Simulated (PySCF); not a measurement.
CH10OSi3 (SMILES [SiH3]C[SiH2]O[SiH3])

Input

```
{"job": {"kind": "nmr", "xc": "PBE0", "basis": "pcSseg-1"}, "charge": 0, "multiplicity": 1}
Si    -2.891672    -0.226334    -0.186751
C     -1.135338     0.474977    -0.076137
Si     0.231294    -0.761882    -0.512178
O      1.668074    -0.034631    -0.323231
Si     3.164148     0.547094    -0.149278
H     -3.858388     0.827994     0.139965
H     -3.057705    -1.329509     0.761776
H     -3.160167    -0.711595    -1.542122
H     -0.970325     0.854294     0.933391
H     -1.058641     1.340250    -0.736138
H      0.164918    -1.167285    -1.916840
H      0.234517    -1.914327     0.390091
H      3.908767    -0.411315     0.665880
H      3.732821     0.677185    -1.489470
H      3.023283     1.843073     0.513476
```

Command:

```sh
OMP_NUM_THREADS=1 python probes_run.py task.json out
```

Geometry: GFN2-xTB.

Theory: PySCF, PBE0/pcSseg-1, SCF density, gas phase, non-relativistic.

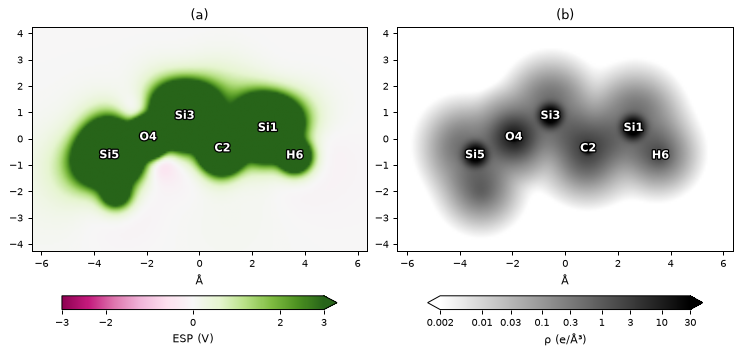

Figure 1. (a) molecular electrostatic potential; (b) electron density on the plane of atoms C2, Si1 and H6.

Question: What do the fields say about this system?

Answer: The plane passes through Si, C, O and H nuclei. Si–O (1.61 Å): ρ at the midpoint is about 1.1 e/Å³. C–Si (1.89 Å): ρ at the midpoint is about 0.92 e/Å³. Si–H (1.47 Å): the density is about 0.8 e/Å³ at the midpoint. In this plane, outside the dense part of the molecule, the potential is most negative (−0.4 V) near O4.

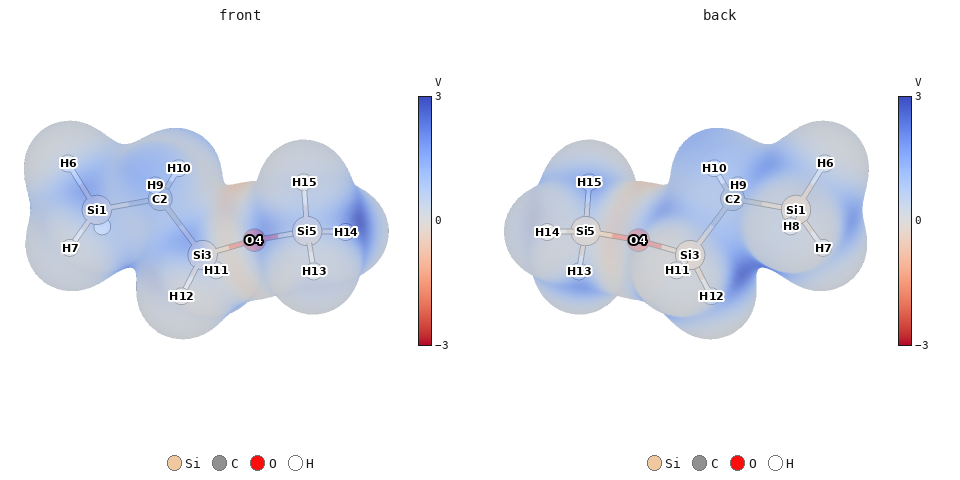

Figure 2. The electrostatic potential painted on the density surface at 0.004 e/bohr³, seen from the front and from behind; the colour scale runs from red (negative) to blue (positive).

Question: Where is the surface potential most negative and most positive?

Answer: The most negative region (about −0.3 V, or −7 kcal/mol for a unit charge) lies over O4, the most positive (about +2.5 V, or +58 kcal/mol for a unit charge) over Si3 and Si5.

A run of the PBE0/pcSseg-1 NMR shielding calculation behind this (15 atoms in its input) took 22 s of wall time on one thread of Arm Neoverse V1, with a peak memory of 0.73 GiB. The host was shared with other jobs, which can slow a run.
